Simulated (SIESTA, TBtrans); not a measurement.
**Green-function transport: 2 layers of VN(001) between V(100) leads (relaxed at zero bias, lead layers held)**

Which level of theory is enough for the transmission of 2 layers of VN(001) between V(100) leads (relaxed at zero bias, lead layers held)? The current runs along the third cell vector; the first and last atoms are layers of the leads.

Main program and level: SIESTA 5.4.2 and TBtrans 5.4.2; PBE, numerical atomic orbitals (DZP), PseudoDojo norm-conserving files converted to PSML; other levels are named step by step, in the first sound run; inputs show where later runs differ.

### Step 1. Set-up

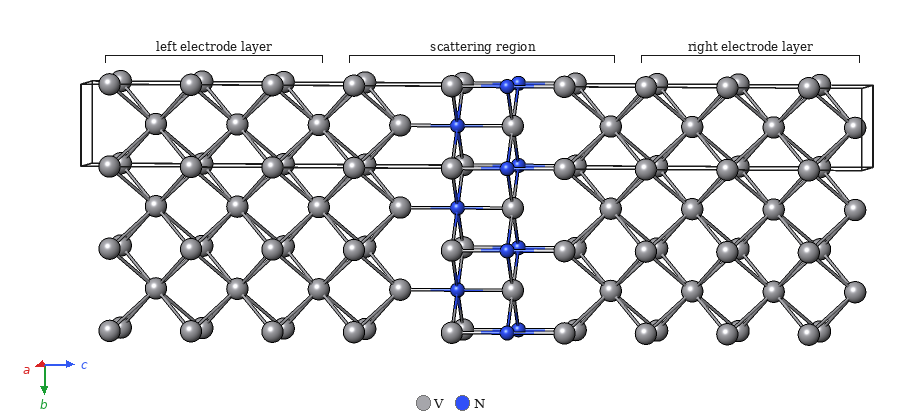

The starting structure, seen from the side, with the c axis across the page (vanadium grey, nitrogen blue). 1×3×1 cells are drawn. Some periodic images of atoms are drawn too.

The cell holds 20 atoms: 18 V and 2 N. Its edges and angles: a = 2.990 Å, b = 2.990 Å, c = 28.655 Å, α = 90.0°, β = 90.0°, γ = 90.0°. Regions: left electrode layer, 6 atoms (6 V); scattering region, 8 atoms (6 V and 2 N); right electrode layer, 6 atoms (6 V). The structure's axis is c.

### Step 2. Relaxation with the leads held

The cell was put together by a script, and a conductance hangs on how the channel binds, so the channel relaxes first, in a cell of fixed length. The input lists the atoms that are held; the electrode layers are among them, since they must match the electrode run.

RELAX.fdf

```
SystemLabel RELAX
NumberOfAtoms 20
NumberOfSpecies 2
%block ChemicalSpeciesLabel
  1 23 V
  2 7 N
%endblock ChemicalSpeciesLabel
LatticeConstant 1.0 Ang
%block LatticeVectors
  2.990000 0.000000 0.000000
  0.000000 2.990000 0.000000
  0.000000 0.000000 28.655000
%endblock LatticeVectors
AtomicCoordinatesFormat Ang
%block AtomicCoordinatesAndAtomicSpecies
  0.000000 0.000000 0.747500 1
  1.495000 1.495000 2.242500 1
  0.000000 0.000000 3.737500 1
  1.495000 1.495000 5.232500 1
  0.000000 0.000000 6.727500 1
  1.495000 1.495000 8.222500 1
  0.000000 0.000000 9.717500 1
  1.495000 1.495000 11.212500 1
  1.495000 1.495000 13.312500 2
  0.000000 0.000000 13.312500 1
  0.000000 0.000000 15.342500 2
  1.495000 1.495000 15.342500 1
  0.000000 0.000000 17.442500 1
  1.495000 1.495000 18.937500 1
  0.000000 0.000000 20.432500 1
  1.495000 1.495000 21.927500 1
  0.000000 0.000000 23.422500 1
  1.495000 1.495000 24.917500 1
  0.000000 0.000000 26.412500 1
  1.495000 1.495000 27.907500 1
%endblock AtomicCoordinatesAndAtomicSpecies
XC.Functional GGA
XC.Authors PBE
PAO.BasisSize DZP
PAO.EnergyShift 0.01 Ry
PAO.SplitNorm 0.15
Mesh.Cutoff 200 Ry
ElectronicTemperature 1200 K
Spin non-polarized
MaxSCFIterations 100
SCF.MustConverge false
SCF.DM.Tolerance 0.001
SCF.H.Tolerance 0.01 eV
SCF.Mixer.Method Pulay
SCF.Mixer.Weight 0.1
SCF.Mixer.History 8
WriteMullikenPop 1
%block kgrid.MonkhorstPack
  4 0 0 0.0
  0 4 0 0.0
  0 0 1 0.0
%endblock kgrid.MonkhorstPack
Diag.ParallelOverK true
MD.TypeOfRun Broyden
MD.Steps 14
MD.MaxForceTol 0.1 eV/Ang
MD.MaxDispl 0.15 Ang
Geometry.Must.Converge false
WriteForces true
WriteMDXmol true
%block Geometry.Constraints
  atom [1 -- 6]
  atom [15 -- 20]
%endblock Geometry.Constraints
```

Started as:

```bash
OMP_NUM_THREADS=1 mpirun -n 4 siesta RELAX.fdf > relax.out
```

Output:

```text
[set-up: chosen lines alone; mixer, timer, moment and ruler lines and repeats of a warning are left out throughout]
                           *  WELCOME TO SIESTA  *
reinit: Reading from file RELAX.fdf
reinit: System Label: RELAX
Semicore shell(s) with  8 electrons included in the valence for V
%block PAO.Basis                 # Define Basis set
# WARNING: This information might be incomplete!
V                     5                    # Species label, number of l-shells
 n=3   0   1                         # n, l, Nzeta
   2.705
   1.000
 n=4   0   2                         # n, l, Nzeta
   7.341      5.463
   1.000      1.000
 n=3   1   1                         # n, l, Nzeta
   3.021
   1.000
 n=4   1   1                         # n, l, Nzeta
   7.341
   1.000
 n=3   2   2                         # n, l, Nzeta
   4.839      3.154
   1.000      1.000
N                     2                    # Species label, number of l-shells
 n=2   0   2                         # n, l, Nzeta
   3.944      2.617
   1.000      1.000
 n=2   1   2 P   1                   # n, l, Nzeta, Polarization, NzetaPol
   4.781      3.167
   1.000      1.000
%endblock PAO.Basis
siesta: System type = bulk
initatomlists: Number of atoms, orbitals, and projectors:     20   368   340
redata: Spin configuration                          = none
redata: Mesh Cutoff                                 =   200.0000 Ry
redata: Max. number of SCF Iter                     =      100
Total number of electrons:   244.000000
siesta: k-grid: Number of k-points = 11
  [ 1 -- 6 ]
  [ 15 -- 20 ]
                        Begin Broyden opt. move =      0
Attempting to read DM from file... Failed...
InitMesh: MESH = 30 x 30 x 250 = 225000
InitMesh: Mesh cutoff (required, used) =   200.000   210.369 Ry
[...]
iscf     Eharris(eV)        E_KS(eV)     FreeEng(eV)     dDmax    Ef(eV) dHmax(eV)
   scf:    1   -34883.742183   -36153.371930   -36153.847302  1.511113 -4.922113205.567430
   scf:    2   231720.761142    48611.529650    48611.348888  9.623144 -6.798285**********
   scf:    3   -45660.924783   -35636.663575   -35637.683681  9.393145 -5.110728241.827710
   scf:    4   -36046.122642   -36386.994003   -36387.889974  1.356740 -5.159311155.569271
   scf:    5   -36767.862334   -36657.399609   -36658.225973  0.262645 -5.263954 44.378192
   scf:    6   -36334.516109   -36606.048510   -36606.711754  0.340045 -5.579159 74.484176
   scf:    7   -36181.827207   -36570.408044   -36571.490317  0.393281 -6.202596 96.984140
   scf:    8   -36720.624893   -36659.499146   -36660.540943  0.163172 -6.211792 49.770740
   scf:    9   -36514.598739   -36665.462597   -36666.266443  0.362940 -6.177138 58.831811
   scf:   10   -36707.474246   -36692.644546   -36693.519330  0.097091 -6.199848 31.727147
   scf:   11   -36709.535619   -36705.314612   -36706.240848  0.034594 -6.265272 10.883815
   scf:   12   -36706.159100   -36705.896728   -36706.834926  0.019444 -6.291735  9.438288
[... 240 or more further cycles, with the geometry moves between them ...]
   scf:   15   -36707.274972   -36707.275016   -36708.214545  0.000290 -6.324946  0.079638
   scf:   16   -36707.274632   -36707.274892   -36708.214553  0.000401 -6.324867  0.070488
   scf:   17   -36707.274752   -36707.274923   -36708.214517  0.000360 -6.325042  0.072245
   scf:   18   -36707.274616   -36707.274889   -36708.214544  0.000380 -6.324984  0.064720
   scf:   19   -36707.274921   -36707.274990   -36708.214593  0.000360 -6.324683  0.024319
   scf:   20   -36707.274980   -36707.275000   -36708.214637  0.000302 -6.324899  0.010373
   scf:   21   -36707.275023   -36707.275020   -36708.214638  0.000182 -6.324883  0.019369
   scf:   22   -36707.274756   -36707.274912   -36708.214633  0.000251 -6.324980  0.035778
   scf:   23   -36707.274935   -36707.274964   -36708.214609  0.000220 -6.324955  0.055220
   scf:   24   -36707.274940   -36707.274981   -36708.214644  0.000116 -6.324956  0.012295
   scf:   25   -36707.275040   -36707.275017   -36708.214653  0.000133 -6.324972  0.010480
   scf:   26   -36707.274972   -36707.274997   -36708.214654  0.000063 -6.325004  0.009269
SCF Convergence by DM+H criterion
max |DM_out - DM_in|         :     0.0000631035
max |H_out - H_in|      (eV) :     0.0092688889
SCF cycle converged after 26 iterations
[...]
siesta: E_KS(eV) =           -36707.2750
[...]
Max    0.022027    constrained
[...]
outcoor: Relaxed atomic coordinates (Ang):
[...]
siesta: Final energy (eV):
siesta:  Band Struct. =   -8169.588352
siesta:       Kinetic =   15317.065642
siesta:       Hartree =    7422.118976
siesta:         Edftu =       0.000000
siesta:       Eso     =       0.000000
siesta:    Ext. field =       0.000000
siesta:         Exch. =   -5410.392677
siesta:         Corr. =    -360.176134
siesta:     Bulk bias =       0.000000
siesta:   Exch.-corr. =   -5770.568811
siesta:  Ion-electron =  -32491.130847
siesta:       Ion-ion =  -21184.759957
siesta:       Ekinion =       0.000000
siesta: D3 dispersion =       0.000000
siesta:         Total =  -36707.274997
siesta:         Fermi =      -6.325004
siesta: Atomic forces (eV/Ang):
siesta:      1    0.000000    0.000000   -0.034475
siesta:      2   -0.000000   -0.000000    0.019834
siesta:      3   -0.000000   -0.000000   -0.042852
siesta:      4    0.000000    0.000000    0.046641
siesta:      5    0.000000    0.000000    0.099882
siesta:      6   -0.000000   -0.000000    0.593091
siesta:      7    0.000001   -0.000000   -0.016224
siesta:      8   -0.000000   -0.000001   -0.002669
siesta:      9   -0.000001   -0.000001   -0.021485
siesta:     10    0.000001    0.000001   -0.014251
siesta:     11    0.000000    0.000001    0.022027
siesta:     12   -0.000000   -0.000001    0.014228
siesta:     13    0.000000    0.000000   -0.003829
siesta:     14   -0.000000   -0.000000    0.018971
siesta:     15    0.000000    0.000000   -0.591194
siesta:     16   -0.000000    0.000000   -0.096933
siesta:     17   -0.000000    0.000000   -0.044475
siesta:     18    0.000000    0.000000    0.043232
siesta:     19    0.000000   -0.000000   -0.021822
siesta:     20    0.000000   -0.000000    0.031183
siesta: ----------------------------------------
siesta:    Tot    0.000001   -0.000000   -0.001120
[...]
WARNING: BASIS_ENTHALPY and BASIS_HARRIS_ENTHALPY files are deprecated. They will be removed in future releases.
[...]
Mulliken Atomic Populations:
Atom #   charge [q] valence [e]  Species
     1     0.000526   12.999474  V
     2    -0.000623   13.000623  V
     3     0.001397   12.998603  V
     4    -0.000855   13.000855  V
     5    -0.008135   13.008135  V
     6     0.011034   12.988966  V
     7    -0.017349   13.017349  V
     8     0.196078   12.803922  V
     9    -0.842624    5.842624  N
    10     0.660497   12.339503  V
    11    -0.842645    5.842645  N
    12     0.660460   12.339540  V
    13     0.195937   12.804063  V
    14    -0.017555   13.017555  V
    15     0.010902   12.989098  V
    16    -0.008137   13.008137  V
    17    -0.000702   13.000702  V
    18     0.001629   12.998371  V
    19    -0.000434   13.000434  V
    20     0.000599   12.999401  V
--------------------
 Total    -0.000000
[...]
Job completed
Job completed
```

Wall time 8.7 min (4 MPI ranks of Intel Xeon Platinum 8375C at 2.90GHz (Ice Lake), shared host); peak memory 1.1 GiB.

Step by step:

| step | energy less that of the first step (eV) |
| --- | --- |
| 1 | 0.0000 |
| 2 | -0.0963 |
| 3 | -0.2314 |
| 4 | -0.1241 |
| 5 | -0.2597 |
| 6 | -0.2565 |
| 7 | -0.2646 |
| 8 | -0.2644 |

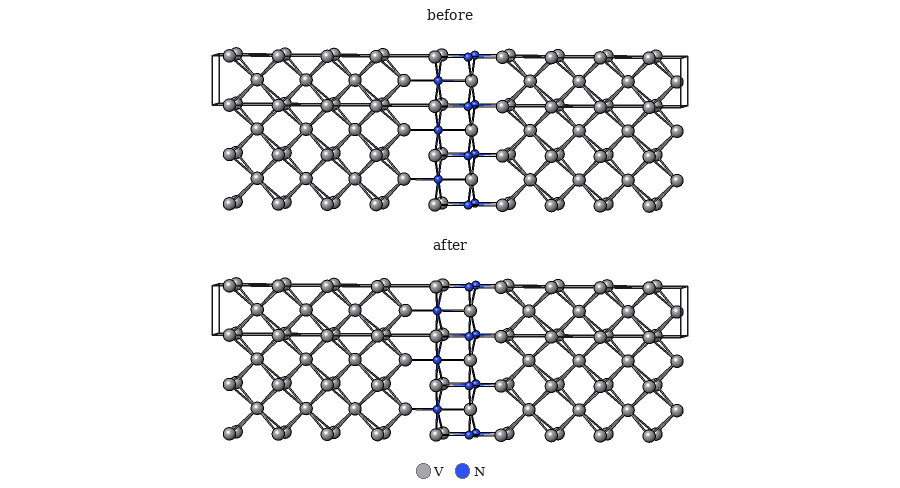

Before and after, at one scale.

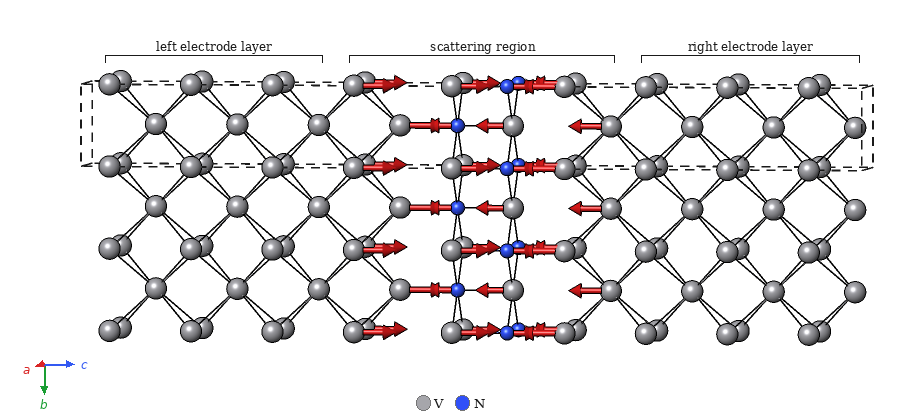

Displacements in the relaxation, exaggerated; the longest in the cell stands for 0.09 Å. 1×3×1 cells are drawn. Some periodic images of atoms are drawn too.

The atoms that moved most (Å):

| atom | dx | dy | dz | length |
| --- | --- | --- | --- | --- |
| V8 | 0.000 | 0.000 | 0.086 | 0.086 |
| V13 | 0.000 | 0.000 | -0.086 | 0.086 |
| V14 | 0.000 | 0.000 | -0.083 | 0.083 |
| V7 | 0.000 | 0.000 | 0.083 | 0.083 |
| V12 | 0.000 | 0.000 | -0.071 | 0.071 |
| V10 | 0.000 | 0.000 | 0.071 | 0.071 |
| N9 | 0.000 | 0.000 | -0.063 | 0.063 |
| N11 | 0.000 | 0.000 | 0.063 | 0.063 |

Final coordinates:

```xyz
20
Lattice="2.9900 0.0000 0.0000 0.0000 2.9900 0.0000 0.0000 0.0000 28.6550" Properties=species:S:1:pos:R:3 pbc="T T T"
V     0.0000    0.0000    0.7475
V     1.4950    1.4950    2.2425
V     0.0000    0.0000    3.7375
V     1.4950    1.4950    5.2325
V     0.0000    0.0000    6.7275
V     1.4950    1.4950    8.2225
V     0.0000    0.0000    9.8001
V     1.4950    1.4950   11.2990
N     1.4950    1.4950   13.2493
V     0.0000    0.0000   13.3838
N     0.0000    0.0000   15.4054
V     1.4950    1.4950   15.2711
V     0.0000    0.0000   17.3561
V     1.4950    1.4950   18.8547
V     0.0000    0.0000   20.4325
V     1.4950    1.4950   21.9275
V     0.0000    0.0000   23.4225
V     1.4950    1.4950   24.9175
V     0.0000    0.0000   26.4125
V     1.4950    1.4950   27.9075
```

Numbers from this step:

```yaml
free_energy: -36708.2147 eV
fermi_energy: -6.325 eV
orbitals: 368
largest_force_component_on_a_free_atom: 0.02203 eV/Å
geometry_steps: 9
```

The path lists 8 of the run's 9 geometries; the energy of the last one is missing from the table. From the first geometry to the last the energy changes by -0.262 eV.

### Step 3. Bulk run of the lead

This step: PBE, numerical atomic orbitals (DZP), PseudoDojo norm-conserving files converted to PSML; periodic bulk run (SIESTA 5.4.2).

System of this step: principal layer of the lead. The cell holds 6 atoms: 6 V. Cell: a = 2.990 Å, b = 2.990 Å, c = 8.970 Å, α = 90.0°, β = 90.0°, γ = 90.0°. The structure's axis is c.

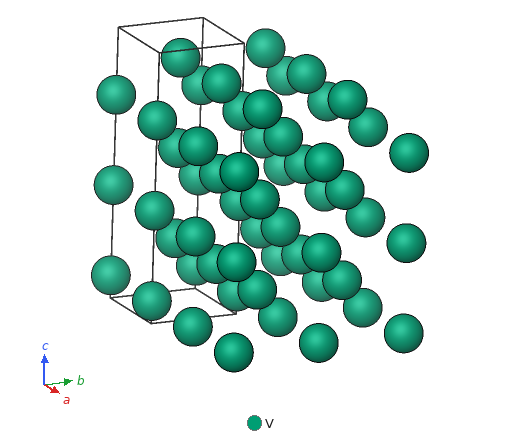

The cell of this step (vanadium teal). 3×2×1 cells are drawn. Some periodic images of atoms are drawn too.

The half-infinite leads enter through self-energies, which come from the Hamiltonian of one bulk principal layer. This run also gives the lead's Fermi level, to which the junction is matched.

ELEC.fdf

```
SystemLabel ELEC
NumberOfAtoms 6
NumberOfSpecies 2
%block ChemicalSpeciesLabel
  1 23 V
  2 7 N
%endblock ChemicalSpeciesLabel
LatticeConstant 1.0 Ang
%block LatticeVectors
  2.990000 0.000000 0.000000
  0.000000 2.990000 0.000000
  0.000000 0.000000 8.970000
%endblock LatticeVectors
AtomicCoordinatesFormat Ang
%block AtomicCoordinatesAndAtomicSpecies
  0.000000 0.000000 0.747500 1
  1.495000 1.495000 2.242500 1
  0.000000 0.000000 3.737500 1
  1.495000 1.495000 5.232500 1
  0.000000 0.000000 6.727500 1
  1.495000 1.495000 8.222500 1
%endblock AtomicCoordinatesAndAtomicSpecies
XC.Functional GGA
XC.Authors PBE
PAO.BasisSize DZP
PAO.EnergyShift 0.01 Ry
PAO.SplitNorm 0.15
Mesh.Cutoff 300 Ry
ElectronicTemperature 300 K
Spin non-polarized
MaxSCFIterations 200
SCF.MustConverge true
SCF.DM.Tolerance 0.0001
SCF.H.Tolerance 0.001 eV
SCF.Mixer.Method Pulay
SCF.Mixer.Weight 0.05
SCF.Mixer.History 10
WriteMullikenPop 1
%block kgrid.MonkhorstPack
  10 0 0 0.0
  0 10 0 0.0
  0 0 12 0.0
%endblock kgrid.MonkhorstPack
Diag.ParallelOverK true
TS.HS.Save true
TS.DE.Save true
```

Started as:

```bash
OMP_NUM_THREADS=1 mpirun -n 4 siesta ELEC.fdf > periodic.lead.out
```

Output:

```text
[set-up: chosen lines alone; mixer, timer, moment and ruler lines and repeats of a warning are left out throughout]
                           *  WELCOME TO SIESTA  *
reinit: Reading from file ELEC.fdf
reinit: System Label: ELEC
Semicore shell(s) with  8 electrons included in the valence for V
%block PAO.Basis                 # Define Basis set
# WARNING: This information might be incomplete!
V                     5                    # Species label, number of l-shells
 n=3   0   1                         # n, l, Nzeta
   2.705
   1.000
 n=4   0   2                         # n, l, Nzeta
   7.341      5.463
   1.000      1.000
 n=3   1   1                         # n, l, Nzeta
   3.021
   1.000
 n=4   1   1                         # n, l, Nzeta
   7.341
   1.000
 n=3   2   2                         # n, l, Nzeta
   4.839      3.154
   1.000      1.000
N                     2                    # Species label, number of l-shells
 n=2   0   2                         # n, l, Nzeta
   3.944      2.617
   1.000      1.000
 n=2   1   2 P   1                   # n, l, Nzeta, Polarization, NzetaPol
   4.781      3.167
   1.000      1.000
%endblock PAO.Basis
siesta: System type = bulk
initatomlists: Number of atoms, orbitals, and projectors:      6   114   108
redata: Spin configuration                          = none
redata: Mesh Cutoff                                 =   300.0000 Ry
redata: Max. number of SCF Iter                     =      200
Total number of electrons:    78.000000
siesta: k-grid: Number of k-points = 660
Attempting to read DM from file... Failed...
InitMesh: MESH = 32 x 32 x 96 = 98304
InitMesh: Mesh cutoff (required, used) =   300.000   316.563 Ry
[...]
iscf     Eharris(eV)        E_KS(eV)     FreeEng(eV)     dDmax    Ef(eV) dHmax(eV)
   scf:    1   -11959.954222   -12036.269662   -12036.288496  1.303927 -5.269869  7.594590
   scf:    2   -12040.574528   -12038.461755   -12038.480502  0.026254 -5.426381  6.708131
   scf:    3   -12049.135492   -12046.202257   -12046.229291  0.187961 -6.685976  0.128820
   scf:    4   -12046.207005   -12046.207842   -12046.234335  0.006885 -6.641544  0.111483
   scf:    5   -12046.210424   -12046.209485   -12046.236016  0.011800 -6.669120  0.005118
   scf:    6   -12046.209676   -12046.209600   -12046.236062  0.001304 -6.667695  0.010357
   scf:    7   -12046.209608   -12046.209605   -12046.236071  0.000438 -6.670800  0.003048
   scf:    8   -12046.209603   -12046.209604   -12046.236072  0.000046 -6.671212  0.001806
   scf:    9   -12046.209602   -12046.209603   -12046.236072  0.000023 -6.671455  0.001036
mix: Pulay -- inversion failed, > SVD [rank/size] 4 / 8
   scf:   10   -12046.209603   -12046.209603   -12046.236072  0.000048 -6.671125  0.001742
   scf:   11   -12046.209603   -12046.209603   -12046.236072  0.000009 -6.671073  0.001836
   scf:   12   -12046.209600   -12046.209601   -12046.236072  0.000049 -6.671499  0.000579
SCF Convergence by DM+H criterion
max |DM_out - DM_in|         :     0.0000487982
max |H_out - H_in|      (eV) :     0.0005793647
SCF cycle converged after 12 iterations
[...]
siesta: E_KS(eV) =           -12046.2096
[...]
Max    0.000000    constrained
[...]
siesta: Final energy (eV):
siesta:  Band Struct. =   -2677.862416
siesta:       Kinetic =    4985.188847
siesta:       Hartree =    2337.884969
siesta:         Edftu =       0.000000
siesta:       Eso     =       0.000000
siesta:    Ext. field =       0.000000
siesta:         Exch. =   -1753.594208
siesta:         Corr. =    -116.062085
siesta:     Bulk bias =       0.000000
siesta:   Exch.-corr. =   -1869.656294
siesta:  Ion-electron =  -10451.707264
siesta:       Ion-ion =   -7047.919859
siesta:       Ekinion =       0.000000
siesta: D3 dispersion =       0.000000
siesta:         Total =  -12046.209601
siesta:         Fermi =      -6.671499
[...]
WARNING: BASIS_ENTHALPY and BASIS_HARRIS_ENTHALPY files are deprecated. They will be removed in future releases.
[...]
Mulliken Atomic Populations:
Atom #   charge [q] valence [e]  Species
     1    -0.000000   13.000000  V
     2    -0.000000   13.000000  V
     3    -0.000000   13.000000  V
     4     0.000000   13.000000  V
     5     0.000000   13.000000  V
     6     0.000000   13.000000  V
--------------------
 Total     0.000000
[...]
Job completed
Job completed
```

The job ended after 31 s (4 MPI ranks; peak memory 0.79 GiB).

Numbers from this step:

```
free energy                                    : -12046.2361 eV
Fermi energy                                   : -6.671 eV
orbitals                                       : 114
largest coupling past the next principal layer : 0 eV
```

SIESTA lists orbital radii in bohr. The longest on the lead's atoms, 7.34 bohr, is 3.88 Å, so two such orbitals overlap up to 7.77 Å; the nearest atoms of layers two apart are 10.68 Å apart. The projectors of the pseudopotentials let the Hamiltonian reach a little farther than the overlap.

A principal layer may touch only the next one. The stored Hamiltonian has no element past the next layer.

[end of part 1 of 3]

[Logs are printed without paths, hosts, clocks, repeated set-up lines and the standing remarks that a program may print on its own settings, such as how far it seeks lower states.]

[Hosts, paths, dates, database ids (printed as entryN), source tags and the programs' standing remarks are cut or masked in the printed files.]

[The hand estimate by Mott's formula is printed only where it lies within 25 % of the full integral.]
